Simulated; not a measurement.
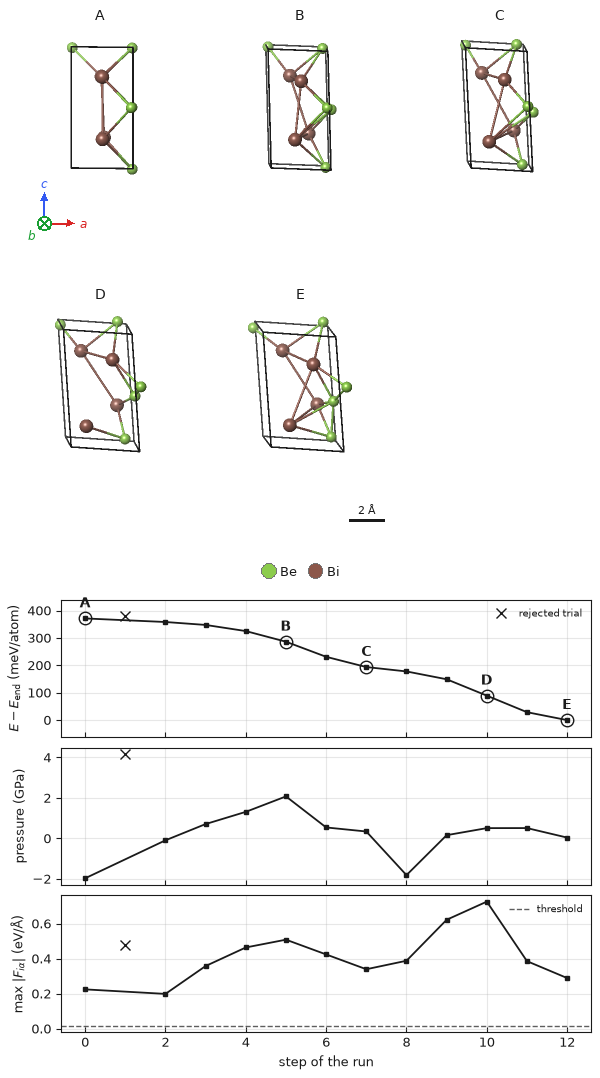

Frames of a relaxation of a crystal of BeBi (built on the caesium chloride_221 type) (coarse preliminary run), marked on the history of the run. A ball-and-stick model of the cell of the calculation, seen along the b axis.

These are results of DFT PBE, scalar-relativistic, plane waves, PAW, not measurements.

Input file:
```yaml
crystal:
  lattice:
    - [-0.0367895891, -0.0198170891, 3.5629495547]
    - [6.9776814462, 0.0495219068, -0.0735791783]
    - [0.0495219068, 6.9859335803, -0.0396341782]
  atoms:
    - { symbol: Be, position: [-0.0152928214, 0.502632781, 0.5064592022] }
    - { symbol: Be, position: [-0.0122596012, 0.4977772893, -0.0045824455] }
    - { symbol: Be, position: [-0.0268047667, 1.0091430132, 0.5018236969] }
    - { symbol: Be, position: [0.0181989051, 0.9891465101, -0.0071493971] }
    - { symbol: Bi, position: [0.5081121523, 0.2506206801, 0.2392400203] }
    - { symbol: Bi, position: [0.5050971187, 0.2430330606, 0.7528404389] }
    - { symbol: Bi, position: [0.5325690842, 0.7538702459, 0.2541004384] }
    - { symbol: Bi, position: [0.490379929, 0.7537764198, 0.757268046] }
basis:
  ecutwfc: 420
kpoints:
  mp_grid: { grid: [8, 4, 4] }
hamiltonian:
  xc: pbe
scf:
  occupations: { method: gaussian, width: 0.1 }
output:
  forces: true
  stress: true
  eigenvalues: true
relax:
  adjacent_minimum: "off"
  f_tol: 0.015
  max_steps: 120
  cell: { stress_tol: 0.15 }
```

Run as
```bash
dft run input.yaml --threads 1 --pin off --max-ram 2560MiB --backend cpu --events-out ev --progress --plain --runs-dir out
```

Q: What happens along the run?

A: The run was cut off at its time limit before the relaxation converged, so the last structure is only a point on the way. The atom that moves furthest relative to the cell is Bi7 (1.04 Å roughly along [3 1 1]). By element the largest moves are Bi 1.04 Å, Be 1.00 Å. Cell: a 3.563 → 4.212 Å (+18.2 %), b 6.978 → 6.380 Å (−8.6 %), c 6.986 → 6.668 Å (−4.6 %), α 89.2° → 78.1°, β 90.6° → 98.2°, γ 91.2° → 98.8°. Volume −0.9 %. Among the contacts that change: Be2–Bi6 3.118 → 5.256 Å, Be1–Bi8 3.087 → 4.787 Å, Bi5–Bi8 4.831 → 3.431 Å, Be1–Be2 3.571 → 2.216 Å. Bond angles that change, for instance: Be1–Bi7–Be3 73.9° → 116.3°, Bi5–Be2–Bi8 108.4° → 70.1°, Be3–Bi6–Bi5 126.1° → 87.8°. The space group stays P1 (No. 1). Over 11 accepted moves (12 points after the start) the energy falls by 371 meV per atom. Largest force component: 0.22 eV/Å at the start, 0.29 eV/Å at the end. Pressure: −1.97 GPa at the start and 0.04 GPa at the end. The line search rejected the trial step at point 1 of the run, counted from 0. The run took 8.4 min on 1 thread of Intel(R) Xeon(R) Platinum 8488C (Sapphire Rapids) (shared host), peak memory 0.63 GiB. From step 0 to 5: Bi7 moves most (0.49 Å), volume −6.7 %, energy −85.0 meV per atom. From step 5 to 7: Bi7 moves most (0.37 Å), volume +3.4 %, energy −92.5 meV per atom. From step 7 to 10: Be3 moves most (0.47 Å), volume +2.5 %, energy −104 meV per atom. From step 10 to 12: Be1 moves most (0.37 Å), volume +0.3 %, energy −89.4 meV per atom.

```
step  E − E(0), meV/atom  largest force component, eV/Å  pressure, GPa  volume, Å³/atom      note
   0                0.00                         0.2246          -1.97           21.706          
   1                7.55                         0.4787           4.18           19.744  rejected
   2              -13.00                         0.1988          -0.09           20.956          
   3              -23.72                         0.3579           0.71           20.675          
   4              -46.11                         0.4638           1.31           20.468          
   5              -85.00                         0.5083           2.08           20.246          
   6             -140.09                         0.4240           0.54           20.718          
   7             -177.48                         0.3396           0.34           20.933          
   8             -193.50                         0.3880          -1.81           21.950          
   9             -222.09                         0.6219           0.16           21.645          
  10             -281.88                         0.7255           0.51           21.447          
  11             -342.30                         0.3857           0.51           21.319          
  12             -371.23                         0.2893           0.04           21.514
```
